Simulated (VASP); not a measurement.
## Molecular dynamics of H$_{3}$ClO (part 1 of 5)

- system: H$_{3}$ClO (disordered cell, 15 atoms in the cell)
- method: Kohn-Sham DFT of a periodic cell, PBE with D3(BJ), VASP PAW PBE potentials, recommended, no spin polarisation (VASP 6.6.1)

It belongs to a series of runs on one base structure; here: dynamics from the start.

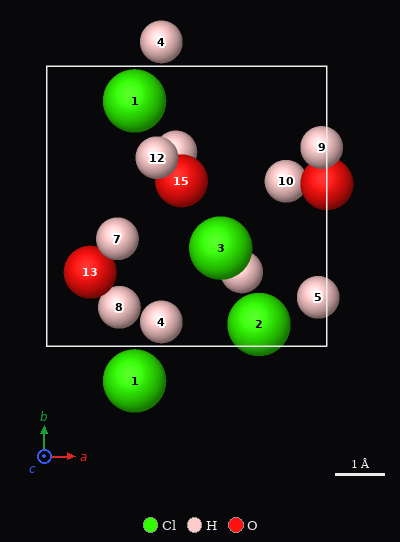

*The starting structure (spheres-only view of the cell of the calculation, along the c axis; atoms are numbered from 1 in the order of the input).*

INCAR
```
SYSTEM = H3ClO
PREC = Accurate
ENCUT = 520
EDIFF = 1E-5
ISMEAR = -1
SIGMA = 0.05
LREAL = Auto
LASPH = .TRUE.
NELM = 100
ALGO = Normal
ISIF = 2
LWAVE = .FALSE.
LCHARG = .FALSE.
GGA = PE
IVDW = 12
NBANDS = 37
IBRION = 0
NSW = 40
POTIM = 0.5
TEBEG = 700.0
TEEND = 700.0
ISYM = 0
NELMIN = 4
RANDOM_SEED = 679636 0 0
MDALGO = 3
LANGEVIN_GAMMA = 20 20 20
```

KPOINTS
```
regular mesh
0
G
  1 1 1
  0 0 0
```

POSCAR
```
H3ClO
1.0
    5.7929360000      0.0000000000      0.0000000000
    0.0000000000      5.7929360000      0.0000000000
    0.0000000000      0.0000000000      5.7929360000
Cl H O
3 9 3
Direct
    0.3141650700      0.8755788200      0.8396837700
    0.7585304000      0.0772609400      0.3793456100
    0.6217530100      0.3501017800      0.8484569200
    0.4097447400      1.0864270000      0.8225845300
    0.9699428400      0.1741377300      0.2966059800
    0.6965941000      0.2649619700      0.6419636700
    0.2530445200      0.3831852500      0.2622631900
    0.2599002900      0.1385718700      0.1454233700
    0.9823935200      0.7094311000      0.6253223300
    0.8550535000      0.5887371800      0.4301142300
    0.4616624600      0.6935293100      0.1689709200
    0.3938205400      0.6728819200      0.4252328900
    0.1556449500      0.2640034700      0.1853734300
    1.0011195500      0.5796796800      0.5176612900
    0.4815915200      0.5900427900      0.3055470600
```

Launch command:
```bash
cat potpaw_PBE.64/Cl/POTCAR potpaw_PBE.64/H/POTCAR potpaw_PBE.64/O/POTCAR > POTCAR
mpirun -np 1 vasp_gam > vasp.out
```

OSZICAR
```
N       E                     dE             d eps       ncg     rms          rms(c)
DAV:   1     0.401048234495E+03    0.40105E+03   -0.23646E+04    74   0.115E+03
DAV:   2    -0.302602279469E+02   -0.43131E+03   -0.40620E+03   100   0.269E+02
DAV:   3    -0.661356752079E+02   -0.35875E+02   -0.35602E+02    92   0.878E+01
DAV:   4    -0.666590851857E+02   -0.52341E+00   -0.52272E+00    92   0.120E+01
DAV:   5    -0.666684396925E+02   -0.93545E-02   -0.93541E-02    87   0.159E+00    0.168E+01
DAV:   6    -0.621928011489E+02    0.44756E+01   -0.13061E+01    92   0.193E+01    0.806E+00
DAV:   7    -0.621308997221E+02    0.61901E-01   -0.90215E-01    84   0.469E+00    0.506E+00
DAV:   8    -0.620885317863E+02    0.42368E-01   -0.18156E-01    92   0.262E+00    0.865E-01
DAV:   9    -0.620851611858E+02    0.33706E-02   -0.26905E-02   100   0.114E+00    0.341E-01
DAV:  10    -0.620865008073E+02   -0.13396E-02   -0.11791E-02    84   0.541E-01    0.200E-01
DAV:  11    -0.620863724003E+02    0.12841E-03   -0.12557E-03   100   0.236E-01    0.942E-02
DAV:  12    -0.620864423230E+02   -0.69923E-04   -0.28519E-04    84   0.966E-02    0.232E-02
DAV:  13    -0.620864434191E+02   -0.10961E-05   -0.48041E-05    84   0.401E-02
      1 T=   691. E= -.61607760E+02 F= -.62946746E+02 E0= -.62946746E+02  EK= 0.13390E+01 SP= 0.00E+00 SK= 0.00E+00
       N       E                     dE             d eps       ncg     rms          rms(c)
DAV:   1    -0.620711926665E+02    0.15250E-01   -0.13938E+00    74   0.625E+00    0.858E-01
DAV:   2    -0.620735599762E+02   -0.23673E-02   -0.34759E-02    92   0.986E-01    0.242E-01
DAV:   3    -0.620735317024E+02    0.28274E-04   -0.13676E-03    92   0.204E-01    0.154E-01
DAV:   4    -0.620735794448E+02   -0.47742E-04   -0.29505E-04    92   0.111E-01    0.514E-02
DAV:   5    -0.620736003934E+02   -0.20949E-04   -0.75588E-05    92   0.549E-02    0.257E-02
DAV:   6    -0.620736011801E+02   -0.78670E-06   -0.18765E-05    76   0.239E-02
      2 T=   671. E= -.61633548E+02 F= -.62933814E+02 E0= -.62933814E+02  EK= 0.13003E+01 SP= 0.00E+00 SK= 0.00E+00
       N       E                     dE             d eps       ncg     rms          rms(c)
DAV:   1    -0.620342100946E+02    0.39390E-01   -0.28764E-02    84   0.197E+00    0.269E-01
DAV:   2    -0.620354900042E+02   -0.12799E-02   -0.13403E-02    84   0.611E-01    0.112E-01
DAV:   3    -0.620354661490E+02    0.23855E-04   -0.11792E-04   100   0.670E-02    0.772E-02
DAV:   4    -0.620354545511E+02    0.11598E-04   -0.38779E-05    84   0.336E-02    0.329E-02
DAV:   5    -0.620354545819E+02   -0.30721E-07   -0.83136E-06    68   0.179E-02
      3 T=   654. E= -.61626674E+02 F= -.62895556E+02 E0= -.62895556E+02  EK= 0.12689E+01 SP= 0.00E+00 SK= 0.00E+00
       N       E                     dE             d eps       ncg     rms          rms(c)
DAV:   1    -0.619865268572E+02    0.48928E-01   -0.34940E-02    74   0.190E+00    0.227E-01
DAV:   2    -0.619875414786E+02   -0.10146E-02   -0.11506E-02    84   0.558E-01    0.122E-01
DAV:   3    -0.619875176489E+02    0.23830E-04   -0.11165E-04   100   0.629E-02    0.883E-02
DAV:   4    -0.619875033478E+02    0.14301E-04   -0.64199E-05    92   0.456E-02    0.343E-02
DAV:   5    -0.619875039474E+02   -0.59962E-06   -0.94919E-06    52   0.176E-02
      4 T=   625. E= -.61636309E+02 F= -.62847506E+02 E0= -.62847506E+02  EK= 0.12112E+01 SP= 0.00E+00 SK= 0.00E+00
       N       E                     dE             d eps       ncg     rms          rms(c)
DAV:   1    -0.619393594046E+02    0.48144E-01   -0.29462E-02    74   0.176E+00    0.135E-01
DAV:   2    -0.619402120493E+02   -0.85264E-03   -0.90186E-03    92   0.498E-01    0.115E-01
DAV:   3    -0.619401954684E+02    0.16581E-04   -0.75208E-05    92   0.527E-02    0.917E-02
DAV:   4    -0.619401870875E+02    0.83809E-05   -0.27406E-05    92   0.295E-02
      5 T=   591. E= -.61653282E+02 F= -.62800106E+02 E0= -.62800106E+02  EK= 0.11468E+01 SP= 0.00E+00 SK= 0.00E+00
       N       E                     dE             d eps       ncg     rms          rms(c)
DAV:   1    -0.618980854409E+02    0.42110E-01   -0.36330E-02    74   0.178E+00    0.161E-01
DAV:   2    -0.618989866201E+02   -0.90118E-03   -0.97356E-03    84   0.508E-01    0.806E-02
DAV:   3    -0.618989702585E+02    0.16362E-04   -0.79075E-05    87   0.558E-02    0.599E-02
DAV:   4    -0.618989621743E+02    0.80842E-05   -0.42406E-05    92   0.366E-02
      6 T=   582. E= -.61629434E+02 F= -.62758828E+02 E0= -.62758828E+02  EK= 0.11294E+01 SP= 0.00E+00 SK= 0.00E+00
       N       E                     dE             d eps       ncg     rms          rms(c)
DAV:   1    -0.618824482558E+02    0.16522E-01   -0.28918E-02    74   0.171E+00    0.135E-01
DAV:   2    -0.618831214475E+02   -0.67319E-03   -0.75090E-03    87   0.448E-01    0.843E-02
DAV:   3    -0.618830995108E+02    0.21937E-04   -0.10289E-04    92   0.628E-02    0.579E-02
DAV:   4    -0.618830921205E+02    0.73903E-05   -0.32759E-05    92   0.340E-02
      7 T=   570. E= -.61637976E+02 F= -.62742898E+02 E0= -.62742898E+02  EK= 0.11049E+01 SP= 0.00E+00 SK= 0.00E+00
       N       E                     dE             d eps       ncg     rms          rms(c)
DAV:   1    -0.618805728872E+02    0.25266E-02   -0.35082E-02    84   0.177E+00    0.124E-01
DAV:   2    -0.618814368219E+02   -0.86393E-03   -0.93024E-03    87   0.492E-01    0.728E-02
DAV:   3    -0.618814119560E+02    0.24866E-04   -0.80906E-05    92   0.581E-02    0.516E-02
DAV:   4    -0.618814007788E+02    0.11177E-04   -0.70311E-05    92   0.466E-02    0.180E-02
DAV:   5    -0.618814012787E+02   -0.49990E-06   -0.88378E-06    52   0.181E-02
      8 T=   567. E= -.61642466E+02 F= -.62741172E+02 E0= -.62741172E+02  EK= 0.10987E+01 SP= 0.00E+00 SK= 0.00E+00
       N       E                     dE             d eps       ncg     rms          rms(c)
DAV:   1    -0.618865820689E+02   -0.51813E-02   -0.53835E-02    74   0.198E+00    0.199E-01
DAV:   2    -0.618877326883E+02   -0.11506E-02   -0.12517E-02    87   0.579E-01    0.837E-02
DAV:   3    -0.618876930658E+02    0.39623E-04   -0.11665E-04    92   0.690E-02    0.555E-02
DAV:   4    -0.618876797305E+02    0.13335E-04   -0.75935E-05    87   0.479E-02    0.173E-02
DAV:   5    -0.618876793685E+02    0.36193E-06   -0.83960E-06    60   0.197E-02
      9 T=   582. E= -.61619805E+02 F= -.62747397E+02 E0= -.62747397E+02  EK= 0.11276E+01 SP= 0.00E+00 SK= 0.00E+00
       N       E                     dE             d eps       ncg     rms          rms(c)
DAV:   1    -0.618885479765E+02   -0.86825E-03   -0.58090E-02    84   0.212E+00    0.365E-01
DAV:   2    -0.618898396089E+02   -0.12916E-02   -0.14032E-02    92   0.620E-01    0.969E-02
DAV:   3    -0.618897814777E+02    0.58131E-04   -0.19074E-04    92   0.853E-02    0.591E-02
DAV:   4    -0.618897683411E+02    0.13137E-04   -0.64185E-05   100   0.432E-02    0.206E-02
DAV:   5    -0.618897680819E+02    0.25917E-06   -0.72062E-06    52   0.175E-02
     10 T=   585. E= -.61615751E+02 F= -.62749455E+02 E0= -.62749455E+02  EK= 0.11337E+01 SP= 0.00E+00 SK= 0.00E+00
       N       E                     dE             d eps       ncg     rms          rms(c)
DAV:   1    -0.618812736509E+02    0.84947E-02   -0.30787E-02    84   0.190E+00    0.172E-01
DAV:   2    -0.618823701615E+02   -0.10965E-02   -0.11698E-02    82   0.566E-01    0.750E-02
DAV:   3    -0.618823300104E+02    0.40151E-04   -0.11403E-04    92   0.673E-02    0.497E-02
DAV:   4    -0.618823150032E+02    0.15007E-04   -0.58562E-05   100   0.441E-02    0.193E-02
DAV:   5    -0.618823141990E+02    0.80415E-06   -0.71729E-06    52   0.190E-02
     11 T=   565. E= -.61646647E+02 F= -.62742001E+02 E0= -.62742001E+02  EK= 0.10954E+01 SP= 0.00E+00 SK= 0.00E+00
       N       E                     dE             d eps       ncg     rms          rms(c)
DAV:   1    -0.618619764506E+02    0.20339E-01   -0.33002E-02    74   0.194E+00    0.223E-01
DAV:   2    -0.618632214299E+02   -0.12450E-02   -0.14513E-02   100   0.620E-01    0.120E-01
DAV:   3    -0.618631718367E+02    0.49593E-04   -0.16117E-04    92   0.819E-02    0.859E-02
DAV:   4    -0.618631510437E+02    0.20793E-04   -0.89479E-05    92   0.527E-02    0.387E-02
DAV:   5    -0.618631495793E+02    0.14645E-05   -0.91067E-06    68   0.215E-02
     12 T=   563. E= -.61631882E+02 F= -.62722850E+02 E0= -.62722850E+02  EK= 0.10910E+01 SP= 0.00E+00 SK= 0.00E+00
       N       E                     dE             d eps       ncg     rms          rms(c)
DAV:   1    -0.618284622692E+02    0.34689E-01   -0.36702E-02    74   0.196E+00    0.188E-01
DAV:   2    -0.618295000512E+02   -0.10378E-02   -0.11892E-02    92   0.595E-01    0.102E-01
DAV:   3    -0.618294736711E+02    0.26380E-04   -0.17855E-04    87   0.787E-02    0.727E-02
DAV:   4    -0.618294636100E+02    0.10061E-04   -0.47681E-05    92   0.433E-02    0.391E-02
DAV:   5    -0.618294638727E+02   -0.26268E-06   -0.85111E-06    52   0.169E-02
     13 T=   549. E= -.61624568E+02 F= -.62689210E+02 E0= -.62689210E+02  EK= 0.10646E+01 SP= 0.00E+00 SK= 0.00E+00
       N       E                     dE             d eps       ncg     rms          rms(c)
DAV:   1    -0.617959517158E+02    0.33512E-01   -0.30367E-02    74   0.185E+00    0.205E-01
DAV:   2    -0.617968585053E+02   -0.90679E-03   -0.10093E-02   100   0.544E-01    0.755E-02
DAV:   3    -0.617968441727E+02    0.14333E-04   -0.80152E-05    92   0.574E-02    0.517E-02
DAV:   4    -0.617968370706E+02    0.71021E-05   -0.42767E-05    84   0.391E-02
     14 T=   538. E= -.61613060E+02 F= -.62656676E+02 E0= -.62656676E+02  EK= 0.10436E+01 SP= 0.00E+00 SK= 0.00E+00
       N       E                     dE             d eps       ncg     rms          rms(c)
DAV:   1    -0.617618634994E+02    0.34981E-01   -0.24123E-02    74   0.185E+00    0.174E-01
DAV:   2    -0.617627314903E+02   -0.86799E-03   -0.97421E-03    79   0.526E-01    0.852E-02
DAV:   3    -0.617627071637E+02    0.24327E-04   -0.13088E-04   100   0.704E-02    0.642E-02
DAV:   4    -0.617626992077E+02    0.79560E-05   -0.35279E-05    84   0.338E-02
     15 T=   546. E= -.61564773E+02 F= -.62622685E+02 E0= -.62622685E+02  EK= 0.10579E+01 SP= 0.00E+00 SK= 0.00E+00
       N       E                     dE             d eps       ncg     rms          rms(c)
DAV:   1    -0.617333148138E+02    0.29392E-01   -0.23821E-02    74   0.181E+00    0.191E-01
DAV:   2    -0.617343377736E+02   -0.10230E-02   -0.10681E-02   100   0.534E-01    0.114E-01
DAV:   3    -0.617343187079E+02    0.19066E-04   -0.81301E-05    92   0.561E-02    0.814E-02
DAV:   4    -0.617343091574E+02    0.95505E-05   -0.40003E-05    92   0.367E-02
     16 T=   535. E= -.61557137E+02 F= -.62594479E+02 E0= -.62594479E+02  EK= 0.10373E+01 SP= 0.00E+00 SK= 0.00E+00
       N       E                     dE             d eps       ncg     rms          rms(c)
DAV:   1    -0.617134042486E+02    0.20914E-01   -0.33766E-02    79   0.183E+00    0.123E-01
DAV:   2    -0.617143754864E+02   -0.97124E-03   -0.10338E-02    84   0.524E-01    0.111E-01
DAV:   3    -0.617143602995E+02    0.15187E-04   -0.83853E-05    92   0.560E-02    0.845E-02
DAV:   4    -0.617143520131E+02    0.82864E-05   -0.40062E-05    92   0.388E-02
     17 T=   516. E= -.61574601E+02 F= -.62574795E+02 E0= -.62574795E+02  EK= 0.10002E+01 SP= 0.00E+00 SK= 0.00E+00
       N       E                     dE             d eps       ncg     rms          rms(c)
DAV:   1    -0.617210128626E+02   -0.66526E-02   -0.58640E-02   100   0.193E+00    0.202E-01
DAV:   2    -0.617221523986E+02   -0.11395E-02   -0.12859E-02    74   0.556E-01    0.814E-02
DAV:   3    -0.617221071893E+02    0.45209E-04   -0.12713E-04   100   0.722E-02    0.524E-02
DAV:   4    -0.617220901828E+02    0.17007E-04   -0.75763E-05    92   0.506E-02    0.175E-02
DAV:   5    -0.617220906291E+02   -0.44631E-06   -0.11393E-05    68   0.206E-02
     18 T=   507. E= -.61599625E+02 F= -.62582787E+02 E0= -.62582787E+02  EK= 0.98316E+00 SP= 0.00E+00 SK= 0.00E+00
       N       E                     dE             d eps       ncg     rms          rms(c)
DAV:   1    -0.617222965223E+02   -0.20634E-03   -0.16206E-02    74   0.147E+00    0.144E-01
DAV:   2    -0.617229966312E+02   -0.70011E-03   -0.75469E-03    84   0.437E-01    0.841E-02
DAV:   3    -0.617229779059E+02    0.18725E-04   -0.58678E-05   100   0.493E-02    0.603E-02
DAV:   4    -0.617229720166E+02    0.58893E-05   -0.28875E-05    84   0.277E-02
     19 T=   520. E= -.61574970E+02 F= -.62583931E+02 E0= -.62583931E+02  EK= 0.10090E+01 SP= 0.00E+00 SK= 0.00E+00
       N       E                     dE             d eps       ncg     rms          rms(c)
DAV:   1    -0.617249927457E+02   -0.20148E-02   -0.44024E-02    87   0.172E+00    0.143E-01
DAV:   2    -0.617259897696E+02   -0.99702E-03   -0.10516E-02    84   0.474E-01    0.859E-02
DAV:   3    -0.617259584058E+02    0.31364E-04   -0.85043E-05   100   0.565E-02    0.615E-02
DAV:   4    -0.617259427739E+02    0.15632E-04   -0.52162E-05    92   0.444E-02    0.203E-02
DAV:   5    -0.617259442159E+02   -0.14419E-05   -0.12327E-05    68   0.191E-02
     20 T=   558. E= -.61504460E+02 F= -.62587097E+02 E0= -.62587097E+02  EK= 0.10826E+01 SP= 0.00E+00 SK= 0.00E+00
       N       E                     dE             d eps       ncg     rms          rms(c)
DAV:   1    -0.617233493861E+02    0.25934E-02   -0.45752E-02    74   0.175E+00    0.196E-01
DAV:   2    -0.617241280026E+02   -0.77862E-03   -0.85080E-03    84   0.452E-01    0.658E-02
DAV:   3    -0.617241087117E+02    0.19291E-04   -0.99521E-05   100   0.616E-02    0.436E-02
DAV:   4    -0.617241047488E+02    0.39630E-05   -0.24792E-05    76   0.298E-02
     21 T=   577. E= -.61466536E+02 F= -.62585366E+02 E0= -.62585366E+02  EK= 0.11188E+01 SP= 0.00E+00 SK= 0.00E+00
       N       E                     dE             d eps       ncg     rms          rms(c)
DAV:   1    -0.617016288133E+02    0.22480E-01   -0.23224E-02    74   0.163E+00    0.142E-01
DAV:   2    -0.617024695968E+02   -0.84078E-03   -0.89493E-03    84   0.474E-01    0.750E-02
DAV:   3    -0.617024561717E+02    0.13425E-04   -0.68452E-05   100   0.501E-02    0.546E-02
DAV:   4    -0.617024526438E+02    0.35279E-05   -0.31233E-05    92   0.309E-02
     22 T=   555. E= -.61486659E+02 F= -.62563714E+02 E0= -.62563714E+02  EK= 0.10771E+01 SP= 0.00E+00 SK= 0.00E+00
       N       E                     dE             d eps       ncg     rms          rms(c)
DAV:   1    -0.616681937591E+02    0.34262E-01   -0.54004E-02    74   0.186E+00    0.164E-01
DAV:   2    -0.616690515365E+02   -0.85778E-03   -0.10383E-02    92   0.505E-01    0.929E-02
DAV:   3    -0.616690356476E+02    0.15889E-04   -0.15806E-04    87   0.693E-02    0.650E-02
DAV:   4    -0.616690307835E+02    0.48641E-05   -0.41811E-05   100   0.389E-02
     23 T=   520. E= -.61522804E+02 F= -.62530306E+02 E0= -.62530306E+02  EK= 0.10075E+01 SP= 0.00E+00 SK= 0.00E+00
       N       E                     dE             d eps       ncg     rms          rms(c)
DAV:   1    -0.616690636540E+02   -0.28006E-04   -0.70682E-02    74   0.198E+00    0.230E-01
DAV:   2    -0.616699453361E+02   -0.88168E-03   -0.11905E-02    92   0.563E-01    0.959E-02
DAV:   3    -0.616699048492E+02    0.40487E-04   -0.31889E-04    92   0.101E-01    0.631E-02
DAV:   4    -0.616698926516E+02    0.12198E-04   -0.54402E-05   100   0.461E-02    0.309E-02
DAV:   5    -0.616698913246E+02    0.13270E-05   -0.13359E-05    68   0.246E-02
     24 T=   516. E= -.61530748E+02 F= -.62531147E+02 E0= -.62531147E+02  EK= 0.10004E+01 SP= 0.00E+00 SK= 0.00E+00
       N       E                     dE             d eps       ncg     rms          rms(c)
DAV:   1    -0.616835465600E+02   -0.13654E-01   -0.38893E-02    74   0.188E+00    0.209E-01
DAV:   2    -0.616845396342E+02   -0.99307E-03   -0.11137E-02    84   0.546E-01    0.785E-02
DAV:   3    -0.616845043913E+02    0.35243E-04   -0.18375E-04    95   0.804E-02    0.498E-02
DAV:   4    -0.616844944683E+02    0.99229E-05   -0.33220E-05    84   0.335E-02
     25 T=   544. E= -.61490998E+02 F= -.62545745E+02 E0= -.62545745E+02  EK= 0.10547E+01 SP= 0.00E+00 SK= 0.00E+00
       N       E                     dE             d eps       ncg     rms          rms(c)
DAV:   1    -0.616811060419E+02    0.33983E-02   -0.37022E-02    74   0.189E+00    0.211E-01
DAV:   2    -0.616821943409E+02   -0.10883E-02   -0.11820E-02    74   0.570E-01    0.930E-02
DAV:   3    -0.616821745470E+02    0.19794E-04   -0.95837E-05   100   0.618E-02    0.671E-02
DAV:   4    -0.616821683075E+02    0.62396E-05   -0.60000E-05    92   0.438E-02
     26 T=   562. E= -.61454438E+02 F= -.62543428E+02 E0= -.62543428E+02  EK= 0.10890E+01 SP= 0.00E+00 SK= 0.00E+00
       N       E                     dE             d eps       ncg     rms          rms(c)
DAV:   1    -0.616650956289E+02    0.17079E-01   -0.50367E-02    74   0.208E+00    0.274E-01
DAV:   2    -0.616663339531E+02   -0.12383E-02   -0.13918E-02    79   0.616E-01    0.900E-02
DAV:   3    -0.616663079687E+02    0.25984E-04   -0.15139E-04   100   0.734E-02    0.683E-02
DAV:   4    -0.616662966488E+02    0.11320E-04   -0.73153E-05    87   0.491E-02    0.238E-02
DAV:   5    -0.616662971578E+02   -0.50901E-06   -0.95314E-06    52   0.194E-02
     27 T=   549. E= -.61463676E+02 F= -.62527590E+02 E0= -.62527590E+02  EK= 0.10639E+01 SP= 0.00E+00 SK= 0.00E+00
       N       E                     dE             d eps       ncg     rms          rms(c)
DAV:   1    -0.616334112105E+02    0.32885E-01   -0.25034E-02    74   0.186E+00    0.179E-01
DAV:   2    -0.616344674076E+02   -0.10562E-02   -0.11510E-02    79   0.556E-01    0.838E-02
DAV:   3    -0.616344644713E+02    0.29364E-05   -0.11158E-04   100   0.628E-02    0.576E-02
DAV:   4    -0.616344624577E+02    0.20136E-05   -0.29485E-05    79   0.329E-02
```

Time and hardware: the PBE+D3(BJ) dynamics run behind this (15 atoms in its input) took 6.7 min on one MPI rank of Intel Xeon Platinum 8175M (Skylake/Cascade Lake). The host was shared with other jobs, which can slow a run.
